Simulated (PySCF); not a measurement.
## Cf⁺: atomic calculation

System: Cf⁺, configuration 1s2 2s2 2p6 3s2 3p6 3d10 4s2 4p6 4d10 4f14 5s2 5p6 5d10 5f9 6s2 6p6 7s2, multiplicity 6.
Method: unrestricted B97-3, cc-pVDZ-X2C, spin-free X2C-1e, Gaussian nucleus (PySCF).

Input:
```python
from pyscf import gto, scf, dft, mp, cc
import basis_set_exchange as bse
mol = gto.M(atom="Cf 0 0 0", charge=1, spin=5, symmetry="D2h",
            basis=gto.basis.parse(bse.get_basis("cc-pVDZ-X2C", elements=["Cf"], fmt="nwchem")),
            nucmod="G")
mf = dft.UKS(mol, xc="HYB_GGA_XC_B97_3").sfx2c1e()
mf.irrep_nelec = {'Ag': (13, 13), 'B1g': (3, 3), 'B2g': (3, 3), 'B3g': (3, 3), 'Au': (2, 1), 'B1u': (9, 7), 'B2u': (9, 9), 'B3u': (9, 7)}
mf.kernel()
```

The script is an equivalent of what the driver set up; the driver started from orbitals of its own, so the log can be shorter than this script's would be, and it computed the properties (radii, ⟨L²⟩, response) afterwards. It held the occupations shell by shell, which the script's counts by irreducible representation don't always enforce.

Hardware: 1 CPU thread, shared host.

Log (extracts):
```
damping factor = 0
level_shift factor = 0
DIIS = <class 'pyscf.scf.diis.CDIIS'>
diis_start_cycle = 1
diis_space = 10
diis_damp = 0
SCF conv_tol = 1e-09
SCF conv_tol_grad = None
number electrons alpha = 51  beta = 46
XC functionals = HYB_GGA_XC_B97_3
    T. W. Keal and D. J. Tozer.,  J. Chem. Phys. 123, 121103 (2005)
cycle= 1 E= -32944.1349703216  delta_E= -0.0152  |g|= 0.0532  |ddm|= 0.354
cycle= 2 E= -32944.135022653  delta_E= -5.23e-05  |g|= 0.0448  |ddm|= 0.0865
cycle= 3 E= -32944.1352851358  delta_E= -0.000262  |g|= 0.0102  |ddm|= 0.033
cycle= 4 E= -32944.1353019381  delta_E= -1.68e-05  |g|= 0.000279  |ddm|= 0.00865
cycle= 5 E= -32944.1353020772  delta_E= -1.39e-07  |g|= 6.96e-05  |ddm|= 0.00215
cycle= 6 E= -32944.1353021193  delta_E= -4.21e-08  |g|= 3.81e-05  |ddm|= 0.00122
cycle= 7 E= -32944.1353021414  delta_E= -2.21e-08  |g|= 9.81e-06  |ddm|= 0.0014
cycle= 8 E= -32944.1353021426  delta_E= -1.2e-09  |g|= 1.06e-06  |ddm|= 0.000381
cycle= 9 E= -32944.1353021426  delta_E=    0  |g|= 2.76e-07  |ddm|= 2.09e-05
converged SCF energy = -32944.1353021426  <S^2> = 8.7536938  2S+1 = 6.0012311
```

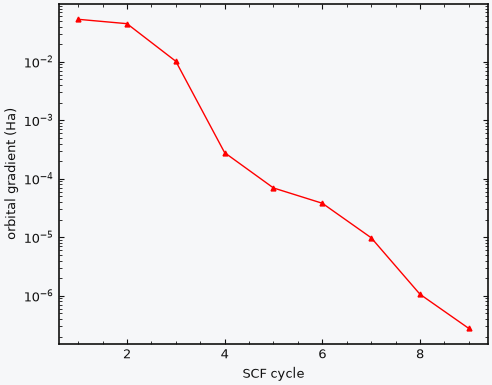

Figure 1. Convergence: orbital gradient against the SCF cycle. The residual falls at every step. It goes from 0.053 to 2.8×10⁻⁷ in 9 steps.

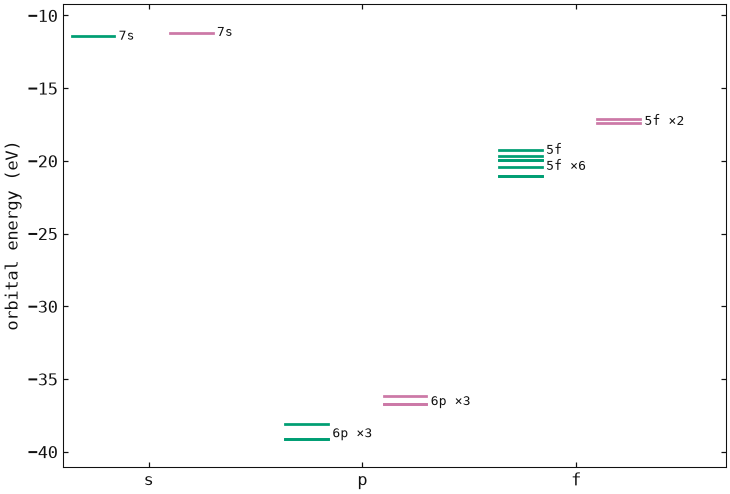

Figure 2. Orbital energies of the mean field, from the top down to −39.1 eV, by angular momentum, α spin at the left of each column and β at the right; ×n counts the orbitals under one label. Empty levels that the record names by l alone aren't drawn. The highest filled orbital is 7s β at −11.2 eV, the lowest empty one f β at −11.9 eV.

Summary:

- outcome: converged
- total energy: −32944.1353 hartree
- ⟨S²⟩: 8.754
- ⟨L²⟩: 24.02
- SCF iterations: 9
- CPU time: 9 s (integrals apart)

Notes:

The driver held the occupations shell by shell, and empty f levels lie below the filled 7s. This is not the ground configuration of the species. ⟨L²⟩ departs from that of the intended term, so the determinant mixes terms.
